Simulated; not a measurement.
# One shape, several levels: triplet InH2F

Aim: a comparison of 6 runs (U-revPBE/STO-3G, UCAM-B3LYP/STO-3G, UHSE06/STO-3G, UPBE0/STO-3G, UBCCD(T)/STO-3G, UCCSD(T)/STO-3G) of triplet InH2F. 

Program for the calculation: unnamed code.

58 further runs of the same task are left out: 2 that didn't finish, 56 set aside as unsound or not needed.

## (1) Starting point

InH2F: 4 atoms, total charge 0, spin state triplet. SMILES of the parent species: `[H][In]([H])[F]`. The shape comes from GFN2-xTB, which is rough for such elements, and wasn't checked as a minimum. That shape belongs to the parent species and isn't relaxed for this state.

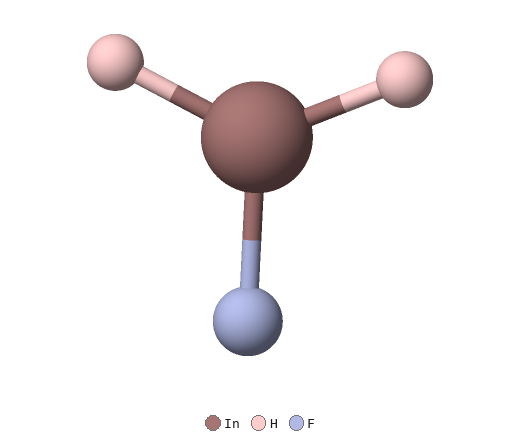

Viewed from a chosen angle; indium brown, hydrogen pink, fluorine light blue.

## (2) A single-point energy at U-revPBE/STO-3G (run 1)

Input file job.yaml:

```yaml
crystal:
  periodic: [false, false, false]
  atoms:
    - {symbol: In, position_ang: [0.069180, 0.117330, -0.000190]}
    - {symbol: H, position_ang: [1.751200, -0.073770, 0.013580]}
    - {symbol: H, position_ang: [-0.891440, 1.509340, -0.018860]}
    - {symbol: F, position_ang: [-0.928940, -1.552910, 0.005460]}
basis:
  gaussian:
    orbitals: STO-3G
accuracy: high
magnetization:
  spin_polarized: true
  initial_magnetization: 2
hamiltonian:
  xc: {name: revPBE}
```

On the command line:

```
dft run job.yaml --threads 1 --pin off --max-ram 2610MiB --events-out events.jsonl --progress --plain --runs-dir runs
```

The log of the run:

```text
Warning: RAYON_NUM_THREADS=1 ignored (pool sized by the plan → 1); use --threads N
Functional definition: revPBE
  name "revPBE"
  parameter kappa = 1.245
  parameter beta = 0.06672455060314922
  exchange = pbe_x(kappa = kappa, mu = beta*pi^2/3)
  correlation = pbe_c(beta = beta)
623 factors; integrals over basis functions are off by at most 4.0e-9 eV
mean field evaluation 1: about -157377.8640 eV, gradient 3.6e1 eV
mean field evaluation 2: about -157342.9597 eV, gradient 7.4e1 eV
mean field evaluation 4: about -157382.2637 eV, gradient 2.6e1 eV
mean field evaluation 8: about -157389.1632 eV, gradient 3.7e-1 eV
mean field evaluation 16: about -157389.1076 eV, gradient 3.4e-4 eV
mean field evaluation 32: about -157387.1082 eV, gradient 7.1e0 eV
mean field -157389.10760194 eV, -5783.9430222024 hartree, gradient 2.6e-8 eV, S^2 2.001676; 2 other end points of the search recorded, 0 dependent functions left out
reference -157389.10760411 eV, -5783.9430222824 hartree; 31, 29 occupied and 3, 5 virtual orbitals, 623 factors
Total energy: -157389.10760411 eV, -5783.9430222824 hartree
```

Run time: 2.9 s. Hardware: 1 thread of Arm Neoverse V2, shared host; peak memory 0.14 GiB.

## (3) The energy at UCAM-B3LYP/STO-3G (run 2)

Input file molecule.yaml:

```yaml
crystal:
  periodic: [false, false, false]
  atoms:
    - {symbol: In, position_ang: [0.069180, 0.117330, -0.000190]}
    - {symbol: H, position_ang: [1.751200, -0.073770, 0.013580]}
    - {symbol: H, position_ang: [-0.891440, 1.509340, -0.018860]}
    - {symbol: F, position_ang: [-0.928940, -1.552910, 0.005460]}
basis:
  gaussian: {orbitals: STO-3G}
magnetization: {spin_polarized: true, initial_magnetization: 2}
hamiltonian: {xc: {name: CAM-B3LYP}}
accuracy: high
```

On the command line:

```
dft run molecule.yaml --threads 1 --pin off --max-ram 2610MiB --events-out events.jsonl --progress --plain --runs-dir runs
```

The log of the run:

```text
Warning: RAYON_NUM_THREADS=1 ignored (pool sized by the plan → 1); use --threads N
Functional definition: CAM-B3LYP
  name "CAM-B3LYP"
  parameter alpha = 0.19
  parameter beta = 0.46
  parameter omega = 0.33/bohr
  parameter ac = 0.81
  exchange = (1 - alpha - beta)*b88_x + beta*b88_x_sr(omega) + alpha*exact_x + beta*exact_x_lr(omega)
  correlation = (1 - ac)*vwn5_c + ac*lyp_c
623 factors; integrals over basis functions are off by at most 4.0e-9 eV
140 factors; integrals over basis functions are off by at most 8.7e-10 eV
mean field evaluation 1: about -157399.7011 eV, gradient 1.5e1 eV
mean field evaluation 2: about -157396.2763 eV, gradient 2.8e1 eV
mean field evaluation 4: about -157401.9314 eV, gradient 1.9e0 eV
mean field evaluation 8: about -157401.9310 eV, gradient 5.8e-2 eV
mean field evaluation 16: about -157401.9310 eV, gradient 2.7e-4 eV
mean field evaluation 32: about -157401.4566 eV, gradient 3.2e0 eV
mean field -157401.93104829 eV, -5784.4142751639 hartree, gradient 7.1e-8 eV, S^2 2.002147; 2 other end points of the search recorded, 0 dependent functions left out
reference -157401.93106027 eV, -5784.4142756040 hartree; 31, 29 occupied and 3, 5 virtual orbitals, 623 factors
Total energy: -157401.93106027 eV, -5784.4142756040 hartree
```

It took 3.9 s on 1 thread of Arm Neoverse V2, shared host; peak memory 0.18 GiB.

Runs 3 to 5 aren't shown in full; the table further down has their settings and results.

## (4) The energy at UCCSD(T)/STO-3G (run 6)

Input file run.yaml:

```yaml
crystal:
  periodic: [false, false, false]
  atoms:
    - {symbol: In, position_ang: [0.069180, 0.117330, -0.000190]}
    - {symbol: H, position_ang: [1.751200, -0.073770, 0.013580]}
    - {symbol: H, position_ang: [-0.891440, 1.509340, -0.018860]}
    - {symbol: F, position_ang: [-0.928940, -1.552910, 0.005460]}
basis:
  gaussian: {orbitals: STO-3G}
total_charge: 0
magnetization: {spin_polarized: true, initial_magnetization: 2}
correlation: {method: ccsd_t, frozen_orbitals: {F: 1, H: 0, In: 18}}
accuracy: high
scf: {omitted_lower_state_checks: [cluster_reference, increment]}
```

On the command line:

```
dft run run.yaml --threads 1 --pin off --max-ram 2610MiB --events-out events.jsonl --progress --plain --runs-dir runs
```

The log of the run:

```text
Warning: RAYON_NUM_THREADS=1 ignored (pool sized by the plan → 1); use --threads N
[... 13 lines left out ...]
19 core orbitals not correlated: weight in the atoms' cores, before any rotation towards them, 1.000 or more for the frozen orbitals, at most 0.000 for the correlated occupied ones
[... 42 lines left out ...]
Total energy: -157334.96361624 eV, -5781.9532674283 hartree
Checks for a lower state left out: cluster_reference, increment
```

Wall time 1.4 s (1 thread of Arm Neoverse V2, shared host); peak memory 0.11 GiB.

## (5) The series

| run | level | frozen core orbitals | energy (Eh) | ⟨S²⟩ | wall time |
| --- | --- | --- | --- | --- | --- |
| 1 | U-revPBE/STO-3G | – | -5783.943022 | 2.002 | 2.9 s |
| 2 | UCAM-B3LYP/STO-3G | – | -5784.414276 | 2.002 | 3.9 s |
| 3 | UHSE06/STO-3G | – | -5783.939222 | 2.002 | 3.9 s |
| 4 | UPBE0/STO-3G | – | -5783.923246 | 2.002 | 3.6 s |
| 5 | UBCCD(T)/STO-3G | 19 | -5781.953525 | 2.025 | 1.4 s |
| 6 | UCCSD(T)/STO-3G | 19 | -5781.953267 | 2.025 | 1.4 s |

## (6) Summary of results

```
                                           quantity           value
                                run 6: total energy  -5781.95327 Eh
run 6: correlation energy (19 core orbitals frozen)       -52.7 mEh
                              run 6: (T) correction       -1.27 mEh
           run 6: ⟨S²⟩ of the reference determinant           2.025
                               run 6: T1 diagnostic           0.031
```

**Reading.** Totals of different functionals can't be ranked against each other. In runs 1, 2, 3, 4, 5, 6 the basis is minimal, so the values are rough. In runs 1, 2, 3, 4, 5, 6 relativity is left out where basis or elements ask for it. All runs together took 17 s, the longest 3.9 s.
